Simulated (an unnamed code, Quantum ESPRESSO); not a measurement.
# IrAl(110), 4 layers against a metal electrode: the electrode's level over the Fermi level at a withheld member of a series

**Set-up.** Quantum ESPRESSO 7.5, PBE, GBRV ultrasoft. The slab is relaxed neutral, then held. ESM with bc3: vacuum below and a metal electrode about 6 Å above the top atoms. Cold smearing of 0.02 Ry. Charges are set per cell from the starting area. The slabs take the lattice constants of the bulk relaxed by the same program. The series steps the charge of the slab (positive: electrons removed).

| charge of the slab | electrode's level over the Fermi level (eV) |
| --- | --- |
| 1 ×10¹³ e/cm² | 5.815 |
| 2 ×10¹³ e/cm² | 6.599 |
| 3 ×10¹³ e/cm² | 7.387 |
| 4.5 ×10¹³ e/cm² | 8.578 |
| 6 ×10¹³ e/cm² | 9.778 |
| 7 ×10¹³ e/cm² | 10.583 |

**Question.** What is the electrode's level over the Fermi level at 8 ×10¹³ e/cm²?

**Worked estimate.** The rows at 6 ×10¹³ e/cm² and 7 ×10¹³ e/cm² give a slope of (10.583 − (9.778))/(7 − (6)) = 0.805, so a straight line gives 11.388 eV. A parabola through these and the row at 4.5 ×10¹³ e/cm² gives 11.392 eV.

**The withheld run.** 11.390 eV. The line misses by −0.002 and the parabola by +0.002 eV. Both misses are under 5 % of the step from the nearer row.

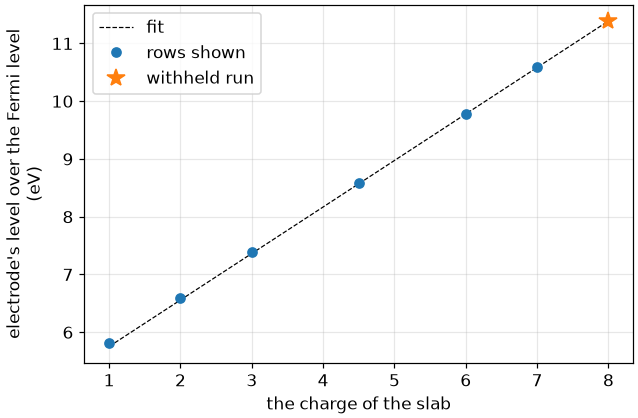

The rows shown, the fit and the withheld run.

**Limits.** Vacuum fills the gap; ions don't answer the charge; added electrons can spill towards the electrode at the most negative charges. Members without a usable value, or on the other side of zero field or charge, are not listed.

Measured cost of this study's runs, whether or not they are used above (Quantum ESPRESSO's pw.x, SCF, PBE, AlIr, 8 atoms, k-mesh 10×8×1, cutoff 40 Ry): 10 runs, 2.6 to 3.9 min each, on 4 MPI ranks of Intel Xeon Platinum 8488C (Sapphire Rapids), shared host.
